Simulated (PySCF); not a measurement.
# AlH3F− (SMILES [H][Al-]([H])([H])[F]): levels of theory compared

Aim: a comparison of 6 runs (B3LYP/STO-6G, r2SCAN/STO-6G, BCCD(T)/STO-6G, CCSDT(Q)/STO-6G, CCSDT/STO-6G, CCSDTQ/STO-6G) of AlH3F−. The job is set up through a Python script.

The calculation is run with PySCF 2.14.0.

15 further runs of the same task are left out: 3 that didn't finish, 12 set aside as unsound or not needed.

### 1 Starting point

AlH3F− has 5 atoms, charge -1, and is taken as a singlet. As SMILES, `[H][Al-]([H])([H])[F]`. One bond was lengthened or shortened from a relaxed shape.

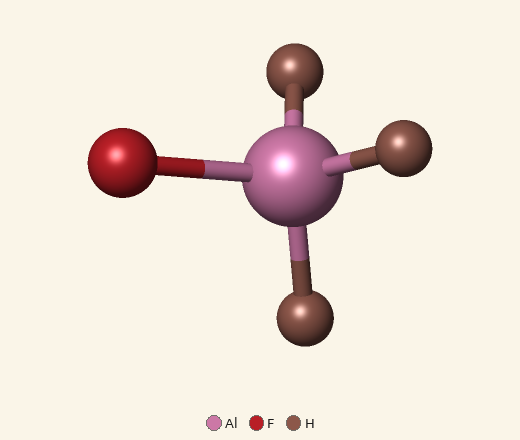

Viewed from a chosen angle; aluminium pink, fluorine red, hydrogen brown.

### 2 The energy at B3LYP/STO-6G (run 1)

run.py reads:

```python
from pyscf import gto, dft

system = gto.M(
    atom='''
Al    -0.005616     0.007789    -0.711811
F      0.021618    -0.036566     3.133053
H      2.886515     0.029106    -1.680824
H     -1.468245     2.525679    -1.623207
H     -1.452428    -2.496438    -1.680673
''',
    basis='sto-6g',
    charge=-1,
    unit='bohr',
    verbose=3,
    max_memory=1860,
    spin=0,
)

mf = dft.RKS(system, xc='b3lyp')
mf.conv_tol = 1e-10
mf.grids.level = 5
mf.kernel()
if not mf.converged:
    mf = mf.newton().run(mf.mo_coeff, mf.mo_occ)

e_final = mf.e_tot
print(f'total energy: {e_final:.8f} hartree')
```

The run is started by

```console
$ OMP_NUM_THREADS=1 python run.py
```

Output:

```text
converged SCF energy = -342.480294851466
total energy: -342.48029485 hartree
```

Wall time 3.3 s (1 thread of Arm Neoverse V1, shared host); peak memory 0.19 GiB.

### 3 The energy at r2SCAN/STO-6G (run 2)

start.xyz reads:

```xyz
5
AlFH3
Al    -0.002972     0.004122    -0.376674
F      0.011440    -0.019350     1.657940
H      1.527478     0.015402    -0.889454
H     -0.776962     1.336532    -0.858964
H     -0.768592    -1.321058    -0.889374
```

run.py reads:

```python
from pyscf import gto, dft

mol = gto.Mole()
mol.atom = 'start.xyz'
mol.charge = -1
mol.spin = 0
mol.max_memory = 1860
mol.verbose = 4
mol.basis = 'sto-6g'
mol.build()

mf = dft.RKS(mol, xc='r2scan')
mf.conv_tol = 1e-10
mf.grids.level = 5
mf.kernel()
if not mf.converged:
    mf = mf.newton().run(mf.mo_coeff, mf.mo_occ)

e_final = mf.e_tot
print('E(%s) = %.9f' % ('R2SCAN', e_final))
```

The run is started by

```console
$ OMP_NUM_THREADS=1 python run.py
```

Output:

```text
PySCF version 2.14.0

[... 72 lines left out ...]
converged SCF energy = -342.424223750891
E(R2SCAN) = -342.424223751
```

It took 3.9 s on 1 thread of Arm Neoverse V1, shared host; peak memory 0.19 GiB.

### 4 The energy at BCCD(T)/STO-6G (run 3)

run.py reads:

```python
from pyscf import gto, cc
from pyscf.cc.bccd import bccd_kernel_

mol = gto.Mole()
mol.atom = '''
Al    -0.005616     0.007789    -0.711811
F      0.021618    -0.036566     3.133053
H      2.886515     0.029106    -1.680824
H     -1.468245     2.525679    -1.623207
H     -1.452428    -2.496438    -1.680673
'''
mol.spin = 0
mol.basis = 'sto-6g'
mol.unit = 'bohr'
mol.max_memory = 1860
mol.verbose = 3
mol.charge = -1
mol.build()

calc0 = mol.RHF()
calc0.conv_tol = 1e-10
calc0.kernel()
if not calc0.converged:
    calc0 = calc0.newton().run(calc0.mo_coeff, calc0.mo_occ)

mycc = cc.CCSD(calc0, frozen=6).run()
mycc = bccd_kernel_(mycc, diis=True)
e_t = mycc.ccsd_t()
e_tot = mycc.e_tot + e_t
print(f'total energy: {e_tot:.8f} hartree')
```

The run is started by

```console
$ OMP_NUM_THREADS=1 python run.py
```

Output:

```text
converged SCF energy = -341.514145915143
E(CCSD) = -341.5848148339356  E_corr = -0.07066891879301559
BCCD loop starts.

[... 21 lines left out ...]
CCSD converged
[... 23 lines left out ...]
CCSD converged
[... 19 lines left out ...]
CCSD converged
[... 3 lines left out ...]
total energy: -341.58585275 hartree
```

Wall time 1.4 s (1 thread of Arm Neoverse V1, shared host); peak memory 0.12 GiB.

Runs 4 to 5 aren't shown in full; the table further down has their settings and results.

### 5 The energy at CCSDTQ/STO-6G (run 6)

calc.py reads:

```python
from pyscf import gto, scf, cc

molecule = gto.M(
    atom='''
Al    -0.002972     0.004122    -0.376674
F      0.011440    -0.019350     1.657940
H      1.527478     0.015402    -0.889454
H     -0.776962     1.336532    -0.858964
H     -0.768592    -1.321058    -0.889374
''',
    charge=-1,
    verbose=3,
    basis='sto-6g',
    max_memory=1860,
)

mf = scf.RHF(molecule)
mf.conv_tol = 1e-10
mf.kernel()
if not mf.converged:
    mf = mf.newton().run(mf.mo_coeff, mf.mo_occ)

mycc = cc.CCSDTQ(mf, frozen=6)
mycc.kernel()
e_final = mycc.e_tot
print('E = %.10f Eh' % e_final)
```

The run is started by

```console
$ OMP_NUM_THREADS=1 python calc.py
```

Output:

```text
converged SCF energy = -341.514145963466
_make_eris_incore_RCCSDTQ
RCCSDTQ converged
E(RCCSDTQ) = -341.58612367555   E_corr = -0.07197771208402745
E_corr(same-spin) = -0.00193940536453553
E_corr(oppo-spin) = -0.0700383067194919
E = -341.5861236755 Eh
```

Wall time 7.5 s (1 thread of Arm Neoverse V1, shared host); peak memory 0.12 GiB.

### 6 All runs side by side

| run | level | integration grid | frozen core orbitals | energy (Eh) | HOMO energy (eV) | LUMO energy (eV) | HOMO–LUMO gap (eV) | wall time |
| --- | --- | --- | --- | --- | --- | --- | --- | --- |
| 1 | B3LYP/STO-6G | 5 | – | -342.480295 | 5.25 | 14.35 | 9.11 | 3.3 s |
| 2 | r2SCAN/STO-6G | 5 | – | -342.424224 | 6.71 | 13.80 | 7.09 | 3.9 s |
| 3 | BCCD(T)/STO-6G | – | 6 | -341.585853 | – | – | – | 1.4 s |
| 4 | CCSDT(Q)/STO-6G | – | 6 | -341.586157 | -0.78 | 19.21 | 19.99 | 1.9 s |
| 5 | CCSDT/STO-6G | – | 6 | -341.586204 | -0.78 | 19.21 | 19.99 | 1.4 s |
| 6 | CCSDTQ/STO-6G | – | 6 | -341.586124 | -0.78 | 19.21 | 19.99 | 7.5 s |

### 7 Results

| quantity | value |
| --- | --- |
| run 6: total energy | -341.58612 Eh |
| run 6: HOMO energy (Hartree–Fock orbitals) | -0.78 eV |
| run 6: LUMO energy (Hartree–Fock orbitals) | 19.21 eV |
| run 6: HOMO–LUMO gap (to an unbound level, set by the basis) | 19.99 eV |
| run 6: correlation energy (6 core orbitals frozen) | -72.0 mEh |
| run 6: T1 diagnostic | 0.013 |

Totals of different functionals can't be ranked against each other. In runs 1, 2 the HOMO lies above zero, so the outermost electron may be held by the basis alone. In runs 1, 2, 3, 4, 5, 6 the basis is minimal, so the values are rough. All runs together took 20 s, the longest 7.5 s.
